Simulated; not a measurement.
# MoSeS and WSeS: how the bands change down the column

MoSeS and WSeS in single layers of one structure, both calculated with the PBE functional. They differ in one element alone, Mo and W, which stand in one column of the periodic table. Each panel has its zero at its own valence-band top.

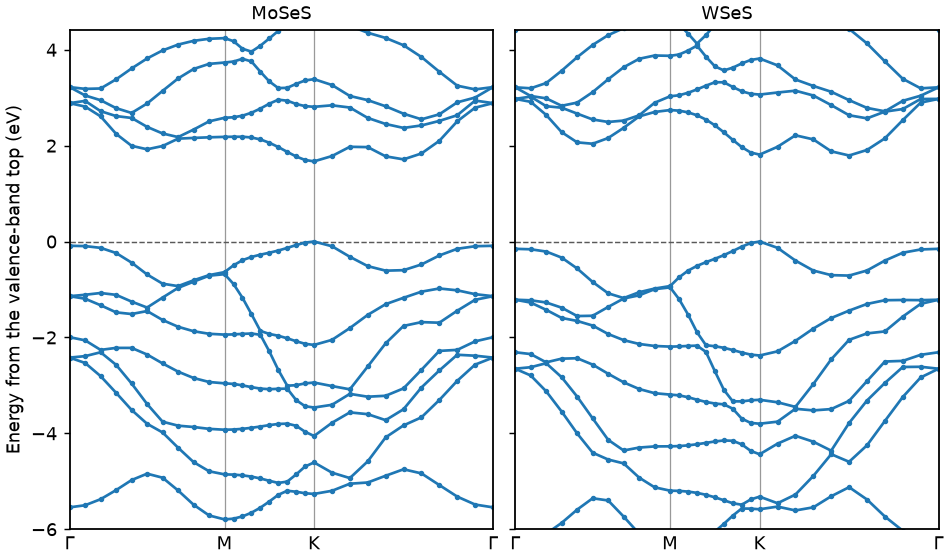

| compound | a (Å) | gap on the path (eV) | kind | valence top | conduction bottom |
| --- | --- | --- | --- | --- | --- |
| MoSeS | 3.22 | 1.67 | direct | K | K |
| WSeS | 3.22 | 1.79 | indirect | K | between K and Γ (about 50 % of the way from K) |

From MoSeS to WSeS the gap rises, from 1.67 to 1.79 eV. MoSeS is direct and WSeS is indirect. Spin–orbit coupling is left out, which matters most for the heaviest of them.

Wall times of the underlying runs (SCF and bands, PBE, 3 atoms, k-mesh 9×9×1, cutoff 420 eV), on shared hosts:

| formula | hardware | wall time |
| --- | --- | --- |
| MoSeS | 1 × NVIDIA H100 80GB HBM3 (shared by up to 6 runs) with 2 threads of AMD EPYC 7R13 (Zen 3) | 6.9 s |
| WSeS | 4 threads of Arm Neoverse V2 | 4.7 s |
